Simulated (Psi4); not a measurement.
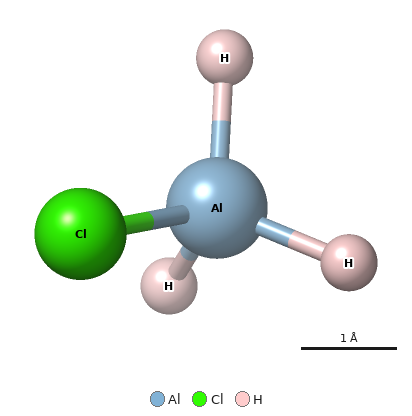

*The input geometry (ball-and-stick view, seen at a tilt). Sticks mark near contacts.*

**Run report: AlH$_{3}$Cl (charge −1), single-point calculation**

The run: single-point calculation of AlH$_{3}$Cl, charge −1. Method and program: PBE/cc-pVTZ, RKS (Psi4 1.11).

The geometry comes from this level: GFN2-xTB.

### Input file (calc.py)
```python
import psi4

psi4.set_memory('1600 MB')
psi4.set_num_threads(1)
psi4.core.set_output_file('alclh3.out', False)

m = psi4.geometry("""
-1 1
Al     0.20628250    -0.00083148    -0.15590241
Cl    -2.95311281    -0.00398732     2.23790816
H      0.42724818     2.79394118    -1.33072624
H     -0.30271523    -2.09081188    -2.30225334
H      2.62229735    -0.69832939     1.55095492
units bohr
symmetry c1
""")

psi4.set_options({
    'basis': 'cc-pVTZ',
    'puream': True,
    'scf_type': 'df',
    'dft_radial_points': 99,
    'dft_spherical_points': 590,
    'df_basis_scf': 'def2-universal-jkfit',
})

e_tot = psi4.energy("PBE")
print('E =', round(e_tot, 9))
```

Launch command:
```bash
python calc.py
```

### Output
```
=> Loading Basis Set <=

    Name: CC-PVTZ
    Role: ORBITAL
    Keyword: BASIS

         ---------------------------------------------------------
                                   SCF
                              RKS Reference
                        1 Threads,   1525 MiB Core
         ---------------------------------------------------------

  ==> Geometry <==

    Molecular point group: c1
    Full point group: C1

    Geometry (in Bohr), charge = -1, multiplicity = 1:

       Center              X                  Y                   Z               Mass
    ------------   -----------------  -----------------  -----------------  -----------------
         AL           1.667374915184     0.001585324706    -1.263305761505    26.981538530000
         CL          -1.492020394816    -0.001570515294     1.130504808495    34.968852682000
         H            1.888340595184     2.796357984706    -2.438129591505     1.007825032230
         H            1.158377185184    -2.088395075294    -3.409656691505     1.007825032230
         H            4.083389765184    -0.695912585294     0.443551568495     1.007825032230

  Running in c1 symmetry.

  Rotational constants: A =      2.35793  B =      0.21480  C =      0.21479 [cm^-1]
  Rotational constants: A =  70688.82013  B =   6439.55871  C =   6439.22237 [MHz]
  Nuclear repulsion =   78.196689845815982

  Charge       = -1
  Multiplicity = 1
  Electrons    = 34
  Nalpha       = 17
  Nbeta        = 17

  ==> Algorithm <==

  SCF Algorithm Type is DF.
  DIIS enabled.
  MOM disabled.
  Fractional occupation disabled.
  Guess Type is SAD.
  Energy threshold   = 1.00e-06
  Density threshold  = 1.00e-06
  Integral threshold = 1.00e-12

  ==> Primary Basis <==

  Basis Set: CC-PVTZ
    Blend: CC-PVTZ
    Number of shells: 42
    Number of basis functions: 110
    Number of Cartesian functions: 123
    Spherical Harmonics?: true
    Max angular momentum: 3

  ==> DFT Potential <==

   => LibXC <=

    Version 7.1.2

   => Composite Functional: PBE <=

    PBE GGA Exchange-Correlation Functional

    Deriv               =              1
    GGA                 =           TRUE
    Meta                =          FALSE

    Exchange Hybrid     =          FALSE
    MP2 Hybrid          =          FALSE

   => Exchange Functionals <=

    1.0000     XC_GGA_X_PBE

   => Correlation Functionals <=

    1.0000     XC_GGA_C_PBE

   => LibXC Density Thresholds  <==

    XC_GGA_C_PBE:  1.00E-12
    XC_GGA_X_PBE:  1.00E-15

   => Molecular Quadrature <=

    Radial Scheme          =       TREUTLER
    Pruning Scheme         =           NONE
    Nuclear Scheme         =       TREUTLER

    Blocking Scheme        =         OCTREE
    BS radius alpha        =              1
    Pruning alpha          =              1
    Radial Points          =             99
    Spherical Points       =            590
    Total Points           =         278998
    Total Blocks           =           2081
    Max Points             =            256
    Max Functions          =            110
    Weights Tolerance      =       1.00E-15

   => Loading Basis Set <=

    Name: DEF2-UNIVERSAL-JKFIT
    Role: JKFIT
    Keyword: DF_BASIS_SCF

  ==> Integral Setup <==

  DFHelper Memory: AOs need 0.031 GiB; user supplied 0.367 GiB.
  SCF_SUBTYPE=INCORE selected. In-core MEM_DF algorithm will be used.
  Using in-core AOs.

  ==> MemDFJK: Density-Fitted J/K Matrices <==

    J tasked:                   Yes
    K tasked:                    No
    wK tasked:                   No
    Memory [MiB]:               375
    Algorithm:                 Core
    Schwarz Cutoff:           1E-12
    Mask sparsity (%):       0.0000
    Fitting Condition:        1E-10

   => Auxiliary Basis Set <=

  Basis Set: DEF2-UNIVERSAL-JKFIT
    Blend: DEF2-UNIVERSAL-JKFIT
    Number of shells: 94
    Number of basis functions: 310
    Number of Cartesian functions: 370
    Spherical Harmonics?: true
    Max angular momentum: 4

  Cached 100.0% of DFT collocation blocks in 0.751 [GiB].

  Minimum eigenvalue in the overlap matrix is 3.2008197911E-03.
  Reciprocal condition number of the overlap matrix is 6.4372647907E-04.
    Using symmetric orthogonalization.

  ==> Pre-Iterations <==

  SCF Guess: Superposition of Atomic Densities via on-the-fly atomic UHF (no occupation information).

   -------------------------
    Irrep   Nso     Nmo
   -------------------------
     A        110     110
   -------------------------
    Total     110     110
   -------------------------

  ==> Iterations <==

                           Total Energy        Delta E     RMS |[F,P]|

   @DF-RKS iter SAD:  -703.82056741073700   -7.03821e+02   0.00000e+00
   @DF-RKS iter   1:  -704.06064393210659   -2.40077e-01   4.45109e-03 DIIS/ADIIS
   @DF-RKS iter   2:  -704.05990036732669    7.43565e-04   4.69745e-03 DIIS/ADIIS
   @DF-RKS iter   3:  -704.22162916720038   -1.61729e-01   5.07440e-04 DIIS/ADIIS
   @DF-RKS iter   4:  -704.22362403795273   -1.99487e-03   1.03103e-04 DIIS/ADIIS
   @DF-RKS iter   5:  -704.22368588506458   -6.18471e-05   3.67370e-05 DIIS
   @DF-RKS iter   6:  -704.22369576683786   -9.88177e-06   7.86739e-06 DIIS
   @DF-RKS iter   7:  -704.22369622746942   -4.60632e-07   1.08721e-06 DIIS
   @DF-RKS iter   8:  -704.22369623365864   -6.18923e-09   2.23547e-07 DIIS
  Energy and wave function converged.

  ==> Post-Iterations <==

   Electrons on quadrature grid:
      Ntotal   =   33.9999997265 ; deviation = -2.735e-07

    Orbital Energies [Eh]
    ---------------------

    Doubly Occupied:

       1A   -100.470404     2A    -55.158898     3A     -8.958013
       4A     -6.777928     5A     -6.774970     6A     -6.774968
       7A     -3.699217     8A     -2.303747     9A     -2.300176
      10A     -2.300170    11A     -0.529401    12A     -0.185238
      13A     -0.101207    14A     -0.099033    15A     -0.099008
      16A     -0.040018    17A     -0.039901

    Virtual:

      18A      0.173865    19A      0.212591    20A      0.212726
      21A      0.262183    22A      0.271978    23A      0.304717
      24A      0.304751    25A      0.331455    26A      0.331558
      27A      0.337529    28A      0.404239    29A      0.420507
      30A      0.420653    31A      0.530209    32A      0.530337
      33A      0.538703    34A      0.565737    35A      0.565910
      36A      0.600700    37A      0.658042    38A      0.658203
      39A      0.734066    40A      0.738626    41A      0.739020
      42A      0.760180    43A      0.863354    44A      0.863419
      45A      0.918612    46A      0.918919    47A      0.945965
      48A      0.954108    49A      0.954223    50A      0.957701
      51A      1.099759    52A      1.195835    53A      1.196302
      54A      1.231616    55A      1.258446    56A      1.258735
      57A      1.321524    58A      1.321728    59A      1.335367
      60A      1.340258    61A      1.500188    62A      1.655387
      63A      1.655625    64A      2.062564    65A      2.062594
      66A      2.118963    67A      2.119057    68A      2.126658
      69A      2.185151    70A      2.217499    71A      2.242294
      72A      2.242684    73A      2.245363    74A      2.301354
      75A      2.301493    76A      2.344584    77A      2.408825
      78A      2.408885    79A      2.518669    80A      2.518869
      81A      2.612494    82A      2.891259    83A      2.892076
      84A      3.042094    85A      3.316230    86A      3.377854
      87A      3.377925    88A      3.448273    89A      3.469171
      90A      3.503235    91A      3.503620    92A      3.570418
      93A      3.571005    94A      3.627376    95A      3.646020
      96A      3.646396    97A      3.653642    98A      3.783084
      99A      3.890230   100A      3.890480   101A      4.062806
     102A      4.111037   103A      4.130555   104A      4.131096
     105A      4.171540   106A      4.172204   107A      4.614080
     108A      4.614755   109A      4.639838   110A      5.070071

    Final Occupation by Irrep:
              A
    DOCC [    17 ]
    NA   [    17 ]
    NB   [    17 ]

  @DF-RKS Final Energy:  -704.22369623365864

   => Energetics <=

    Nuclear Repulsion Energy =             78.1966898458159818
    One-Electron Energy =               -1137.7040622019080729
    Two-Electron Energy =                 403.1779843255771993
    DFT Exchange-Correlation Energy =     -47.8943082031438010
    Empirical Dispersion Energy =           0.0000000000000000
    VV10 Nonlocal Energy =                  0.0000000000000000
    Total Energy =                       -704.2236962336586430

Computation Completed

Properties will be evaluated at   0.000000,   0.000000,   0.000000 [a0]

Properties computed using the SCF density matrix

 Multipole Moments:

 ------------------------------------------------------------------------------------
     Multipole            Electronic (a.u.)      Nuclear  (a.u.)        Total (a.u.)
 ------------------------------------------------------------------------------------

 L = 1.  Multiply by 2.5417464519 to convert [e a0] to [Debye]
 Dipole X            :         -4.4318434            3.4416347           -0.9902087
 Dipole Y            :         -0.0089549            0.0059608           -0.0029941
 Dipole Z            :          3.3595430           -2.6086279            0.7509151
 Magnitude           :                                                    1.2427372

 ------------------------------------------------------------------------------------

	total time  =         10 seconds =       0.17 minutes
```

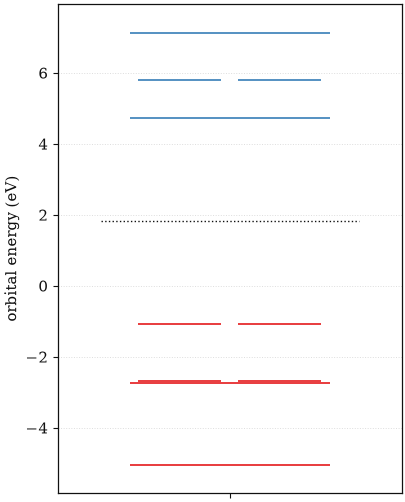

*Orbital energies near the frontier; the dotted line parts filled from empty levels, and levels within 0.02 eV of each other stand side by side.*

Highest filled −1.09 eV, lowest empty 4.73 eV, 5.82 eV apart.

### Summary

```csv
quantity,value
outcome,converged
total energy,−704.223696 hartree
basis functions,110
HOMO,−1.09 eV
LUMO,4.73 eV
hardware,"1 thread of Intel Xeon (Sapphire Rapids), 64 GiB of memory available, shared host"
wall time,12 s
peak memory,1.1 GiB
```
